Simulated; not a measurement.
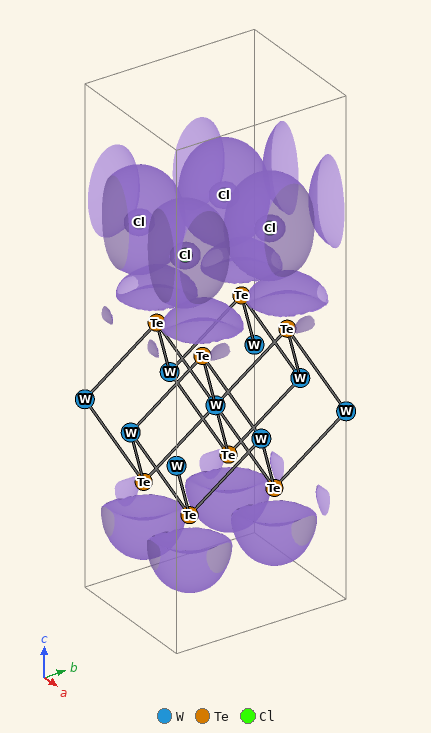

Figure 1: Te2WCl (slab). Isosurface of the electron localisation function at 0.65 (purple), seen slightly off an axis. Only the valence region is drawn (cores and ρ < 0.01 e/Å³ removed). Sticks mark near contacts.

A point of a scan over the structure, not its minimum; not relaxed (largest force 0.4 eV/Å); PAW files of the earlier set (soft_1); spin-polarised.

Level of theory: DFT PBE+D3(BJ), scalar-relativistic, plane waves, PAW.

```cif
data_structure
_symmetry_space_group_name_H-M 'P 1'
_symmetry_Int_Tables_number 1
_cell_length_a 3.4540
_cell_length_b 3.4540
_cell_length_c 20.7589
_cell_angle_alpha 90.000
_cell_angle_beta 90.000
_cell_angle_gamma 120.000
_cell_volume 214.48
loop_
_atom_site_label
_atom_site_type_symbol
_atom_site_fract_x
_atom_site_fract_y
_atom_site_fract_z
_atom_site_occupancy
W1 W 0.00000 0.00000 0.28323 1
Te1 Te 0.33333 0.66667 0.37376 1
Te2 Te 0.66667 0.33333 0.19269 1
Cl1 Cl 0.77778 0.22222 0.53996 1
```

Where are the electrons localised?

Answer. At this value the surface marks out two lobes on Te, pointing away from the bonds (non-bonding electrons) and one region wrapped around Cl (its valence shell), counted in one cell of 4 atoms. Counts are for one cell; the picture repeats the cell along the surface.

Values along the shortest contacts:
Te–W (2.74 Å): the ELF peaks at about 0.60 in the valence shell of Te, 1.2 Å from its nucleus, and is about 0.50 at the midpoint. Cl–Cl (3.45 Å): the ELF is about 0.05 at the midpoint: no shared electron pair shows on this line.

How are the moments arranged in this solution?

Answer. A single local moment; site moments Cl: +0.8 μB in one cell of 4 atoms.

The PBE+D3(BJ) single point behind this (4 atoms in its input) needed 48 s on 2 threads of Intel Xeon at 2.5 GHz (Skylake/Cascade Lake), with a peak memory of 0.64 GiB. Launch command: `dft run input.yaml --threads 2 --pin off --max-ram 6144MiB --backend cpu --events-out ev --progress --plain --runs-dir out`. The host was shared, so the time is rough. The program was a development build.
